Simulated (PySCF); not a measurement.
C5H10FNSi2

The calculation's input:

```
{"job": {"kind": "nmr", "xc": "PBE0", "basis": "pcSseg-1"}, "charge": 0, "multiplicity": 1}
N     -3.303788     0.116494    -0.773564
C     -2.318627     0.467220    -0.077851
C     -0.873971     0.220861    -0.331022
Si    -0.403263    -1.433805     0.527489
C      1.466153    -1.619054     0.373363
C      2.323945    -0.649094     0.053577
Si     1.853488     1.133814    -0.322841
C      0.016120     1.337518     0.195777
F     -0.030424     1.326421     1.592805
H     -3.060777    -0.380059    -1.631628
H     -2.547599     0.990011     0.847012
H     -0.702614     0.119098    -1.407856
H     -1.073700    -2.520541    -0.198167
H     -0.807970    -1.408291     1.932585
H      1.855537    -2.609022     0.587843
H      3.383333    -0.883427     0.008060
H      1.944716     1.413796    -1.762176
H      2.656017     2.068565     0.467054
H     -0.386380     2.318746    -0.087922
```

Launched as:

```sh
OMP_NUM_THREADS=1 python probes_run.py task.json out
```

Geometry: GFN2-xTB.

These are results of PBE0/pcSseg-1, SCF density, gas phase, non-relativistic (PySCF), not measurements.

What can the converged electron density and electron localisation function tell about the bonding?

Answer. C–N (1.26 Å): the density is about 2.9 e/Å³ at the midpoint; the ELF peaks at about 0.90 between the atoms; a multiple bond.
N–H (1.02 Å): the density is about 2.8 e/Å³ at the midpoint; the ELF climbs to about 1 towards the hydrogen, as it does in any bond to H; a covalent bond by its length.
C–C (1.49 Å): the density is about 1.8 e/Å³ at the midpoint; the ELF peaks at about 0.95 between the atoms, as expected for localised, covalent bonding.

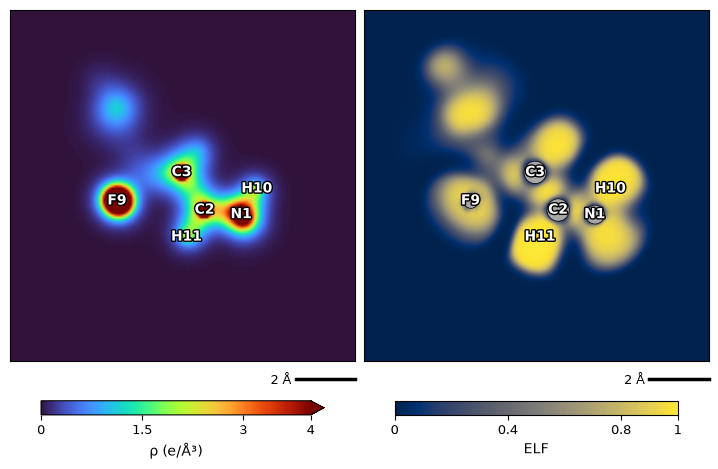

Computed electron density and electron localisation function on the plane of atoms C3, C2 and H11, in this order. Grey discs cover the atomic cores in the ELF map. 

Cost: the PBE0/pcSseg-1 NMR shielding run behind this (19 atoms in its input) took 60 s of wall time on one thread of Arm Neoverse V1, with a peak memory of 0.95 GiB. The host was shared with other jobs, which can slow a run.
